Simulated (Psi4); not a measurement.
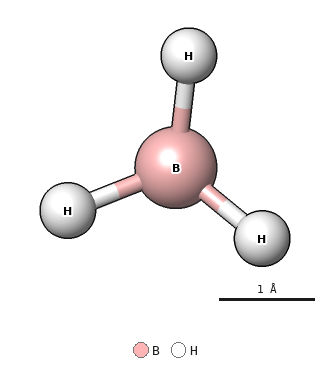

Fig. 1: The structure (ball-and-stick view, seen on its broad side). Bond lengths as drawn: B–H 1.25 Å.

Single-point calculation, with input and output: BH₃ (charge −1) (part 1 of 2)

BH₃, charge −1, multiplicity 2, computed with RASSCF/3-21G, ROHF (Psi4 1.11).

The geometry comes from this level: GFN2-xTB.

**The input (job.dat)**
```
memory 1600 mb

molecule geom {
  -1 2
  B      0.150430    -0.037330    -0.233800
  H      0.917080     0.452560     0.628490
  H     -0.279230    -1.161080     0.118390
  H     -0.788270     0.745860    -0.513080
  symmetry c1
}

set globals {
  basis               3-21G
  reference           rohf
  scf_type            pk
  restricted_docc     [0]
  mcscf_type          conv
  mcscf_algorithm     ts
  mcscf_maxiter       60
  ras1                [3]
  ras2                [3]
  ras3                [3]
  ex_level            2
  num_roots           2
  avg_states          [0, 1]
  nat_orbs            true
  mcscf_r_convergence 0.0001
  mcscf_e_convergence 1e-07
}

e_tot, wfn = energy("rasscf", return_wfn=True)
print_variables()
```

Machine: 1 thread of Intel Xeon @ 2.50GHz (Skylake/Cascade Lake), 64 GiB of memory available, shared host.

Launch command:
```bash
psi4 -i job.dat -o job.out -n 1
```

**What the program printed**
```
Psi4 1.11 release

   => Loading Basis Set <=

    Name: 3-21G
    Role: ORBITAL
    Keyword: BASIS

         ---------------------------------------------------------
                                   SCF
                             ROHF Reference
                        1 Threads,   1525 MiB Core
         ---------------------------------------------------------

  ==> Geometry <==

    Molecular point group: c1
    Full point group: C1

    Geometry (in Angstrom), charge = -1, multiplicity = 2:

       Center              X                  Y                   Z               Mass
    ------------   -----------------  -----------------  -----------------  -----------------
         B            0.043214415134    -0.010724782058    -0.067165446866    11.009305360000
         H            0.809864415134     0.479165217942     0.795124553134     1.007825032230
         H           -0.386445584866    -1.134474782058     0.285024553134     1.007825032230
         H           -0.895485584866     0.772465217942    -0.346445446866     1.007825032230

  Running in c1 symmetry.

  Rotational constants: A =      6.75522  B =      6.75014  C =      3.89389 [cm^-1]
  Rotational constants: A = 202516.28132  B = 202364.18234  C = 116735.86038 [MHz]
  Nuclear repulsion =    7.097351203864816

  Charge       = -1
  Multiplicity = 2
  Electrons    = 9
  Nalpha       = 5
  Nbeta        = 4

  ==> Algorithm <==

  SCF Algorithm Type is PK.
  DIIS enabled.
  MOM disabled.
  Fractional occupation disabled.
  Guess Type is SAD.
  Energy threshold   = 1.00e-08
  Density threshold  = 1.00e-08
  Integral threshold = 1.00e-12

  ==> Primary Basis <==

  Basis Set: 3-21G
    Blend: 3-21G
    Number of shells: 11
    Number of basis functions: 15
    Number of Cartesian functions: 15
    Spherical Harmonics?: false
    Max angular momentum: 1

  ==> Integral Setup <==

  Using in-core PK algorithm.
   Calculation information:
      Number of atoms:                   4
      Number of AO shells:              11
      Number of primitives:             18
      Number of atomic orbitals:        15
      Number of basis functions:        15

      Integral cutoff                 1.00e-12
      Number of threads:                 1

  Performing in-core PK
  Using 14520 doubles for integral storage.
  We computed 2211 shell quartets total.
  Whereas there are 2211 unique shell quartets.

  ==> DiskJK: Disk-Based J/K Matrices <==

    J tasked:                  Yes
    K tasked:                  Yes
    wK tasked:                  No
    Memory [MiB]:             1144
    Schwarz Cutoff:          1E-12

  Minimum eigenvalue in the overlap matrix is 3.2015672925E-02.
  Reciprocal condition number of the overlap matrix is 9.2785282550E-03.
    Using symmetric orthogonalization.

  ==> Pre-Iterations <==

  SCF Guess: Superposition of Atomic Densities via on-the-fly atomic UHF (no occupation information).

   -------------------------
    Irrep   Nso     Nmo
   -------------------------
     A         15      15
   -------------------------
    Total      15      15
   -------------------------

  ==> Iterations <==

                        Total Energy        Delta E     RMS |[F,P]|

   @ROHF iter SAD:   -25.47528077630522   -2.54753e+01   0.00000e+00
   @ROHF iter   1:   -26.15323964926954   -6.77959e-01   9.69779e-03 DIIS
   @ROHF iter   2:   -26.18068852355175   -2.74489e-02   2.64684e-03 DIIS
   @ROHF iter   3:   -26.18259278657466   -1.90426e-03   3.37001e-04 DIIS
   @ROHF iter   4:   -26.18267118759995   -7.84010e-05   6.28260e-05 DIIS
   @ROHF iter   5:   -26.18267379945135   -2.61185e-06   7.70420e-06 DIIS
   @ROHF iter   6:   -26.18267382648288   -2.70315e-08   1.60806e-06 DIIS
   @ROHF iter   7:   -26.18267382779678   -1.31389e-09   6.84579e-08 DIIS
   @ROHF iter   8:   -26.18267382779874   -1.96820e-12   6.94322e-09 DIIS
  Energy and wave function converged.

  ==> Post-Iterations <==

    Orbital Energies [Eh]
    ---------------------

    Doubly Occupied:

       1A     -7.238072     2A     -0.391035     3A     -0.171030
       4A     -0.170868

    Singly Occupied:

       5A      0.205352

    Virtual:

       6A      0.565333     7A      0.565479     8A      0.620010
       9A      0.914590    10A      0.914694    11A      0.961187
      12A      1.150989    13A      1.642629    14A      1.657337
      15A      1.657599

    Final Occupation by Irrep:
              A
    DOCC [     4 ]
    SOCC [     1 ]
    NA   [     5 ]
    NB   [     4 ]

  @ROHF Final Energy:   -26.18267382779874

   => Energetics <=

    Nuclear Repulsion Energy =              7.0973512038648163
    One-Electron Energy =                 -50.6036978059550364
    Two-Electron Energy =                  17.3236727742914738
    Total Energy =                        -26.1826738277987445

Computation Completed

Properties will be evaluated at   0.000000,   0.000000,   0.000000 [a0]

Properties computed using the SCF density matrix

 Multipole Moments:

 ------------------------------------------------------------------------------------
     Multipole            Electronic (a.u.)      Nuclear  (a.u.)        Total (a.u.)
 ------------------------------------------------------------------------------------

 L = 1.  Multiply by 2.5417464519 to convert [e a0] to [Debye]
 Dipole X            :          0.4684958           -0.4837598           -0.0152640
 Dipole Y            :         -0.1162749            0.1200576            0.0037827
 Dipole Z            :         -0.7270104            0.7518775            0.0248671
 Magnitude           :                                                    0.0294223

 ------------------------------------------------------------------------------------

	total time  =          0 seconds =       0.00 minutes
 MINTS: Wrapper to libmints.

   Calculation information:
      Number of threads:                 1
      Number of atoms:                   4
      Number of AO shells:              11
      Number of SO shells:              11
      Number of primitives:             18
      Number of atomic orbitals:        15
      Number of basis functions:        15

      Number of irreps:                  1
      Integral cutoff                 1.00e-12
      Number of functions per irrep: [  15 ]

 OEINTS: Overlap, kinetic, potential, dipole, and quadrupole integrals
         stored in file 35.

      Computing two-electron integrals...done
      Computed 6438 non-zero two-electron integrals.
        Stored in file 33.

 MINTS: Wrapper to libmints.

   Calculation information:
      Number of threads:                 1
      Number of atoms:                   4
      Number of AO shells:              11
      Number of SO shells:              11
      Number of primitives:             18
      Number of atomic orbitals:        15
      Number of basis functions:        15

      Number of irreps:                  1
      Integral cutoff                 1.00e-12
      Number of functions per irrep: [  15 ]

 OEINTS: Overlap, kinetic, potential, dipole, and quadrupole integrals
         stored in file 35.

      Computing two-electron integrals...done
      Computed 6438 non-zero two-electron integrals.
        Stored in file 33.

         ---------------------------------------------------------
                Multi-Configurational Self-Consistent Field
                            (a 'D E T C I' module)

         ---------------------------------------------------------

Warning: iopen=0,opentype!=closed. Making iopen=1

   ==> Parameters <==

    EX LEVEL       =        2      H0 BLOCKSIZE  =     1000
    VAL EX LEVEL   =        0      H0 GUESS SIZE =     1000
    H0COUPLINGSIZE =        0      H0 COUPLING   =       NO
    MAXITER        =       12      NUM PRINT     =       20
    NUM ROOTS      =        2      ICORE         =        1
    PRINT LVL      =        1      FCI           =       NO
    R CONV         = 1.00e-07      MIXED         =      YES
    E CONV         = 1.00e-06      MIXED4        =      YES
    R4S            =       NO      REPL OTF      =       NO
    DIAG METHOD    =      SEM      FOLLOW ROOT   =        0
    PRECONDITIONER = DAVIDSON      UPDATE        = DAVIDSON
    S              =   0.5000      Ms0           =       NO
    GUESS VECTOR   =  H0BLOCK      OPENTYPE      = HIGHSPIN
    COLLAPSE SIZE  =        1      HD AVG        = EVANGELISTI
    MAX NUM VECS   =       26      REF SYM       =     AUTO
    IOPEN        =      YES

    EX ALLOW       =  1  1
    STATE AVERAGE  =  0(0.50)  1(0.50)

   ==> CI Orbital and Space information <==

    RAS1 LVL      =        2      A RAS3 MAX    =        2
    RAS1 MIN      =        4      B RAS3 MAX    =        2
    A RAS1 LVL    =        2      RAS4 LVL      =        9
    A RAS1 MIN    =        1      A RAS4 MAX    =        0
    A RAS1 MAX    =        3      B RAS4 MAX    =        0
    B RAS1 LVL    =        2      RAS4 MAX      =        0
    B RAS1 MIN    =        1      A RAS34 MAX   =        2
    B RAS1 MAX    =        3      B RAS34 MAX   =        2
    RAS3 LVL      =        6      RAS34 MAX     =        2
    RAS3 MAX      =        2
   ------------------------------------
               Space    Total     A
   ------------------------------------
                 Nso       15    15
                 Nmo       15    15
               Ndocc        4     4
               Nsocc        1     1
   ------------------------------------
               MCSCF Spaces
   ------------------------------------
         Frozen DOCC        0     0
     Restricted DOCC        0     0
                RAS1        3     3
                RAS2        3     3
                RAS3        3     3
                RAS4        0     0
      Active (total)        9     9
     Restricted UOCC        6     6
         Frozen UOCC        0     0
   ------------------------------------

   ==> Setting up CI strings <==

    There are 108 alpha and 108 beta strings
    The CI space requires 2763 (2.76E+03) determinants and 31 blocks

   ==> Setting up MCSCF integrals <==

  Using in-core PK algorithm.
   Calculation information:
      Number of atoms:                   4
      Number of AO shells:              11
      Number of primitives:             18
      Number of atomic orbitals:        15
      Number of basis functions:        15

      Integral cutoff                 1.00e-12
      Number of threads:                 1
```

The Psi4 run behind this (4 atoms in its input) took 40 s of wall time on one thread of Intel Xeon Platinum 8259CL (Skylake/Cascade Lake). The machine was shared, so the time is rough.
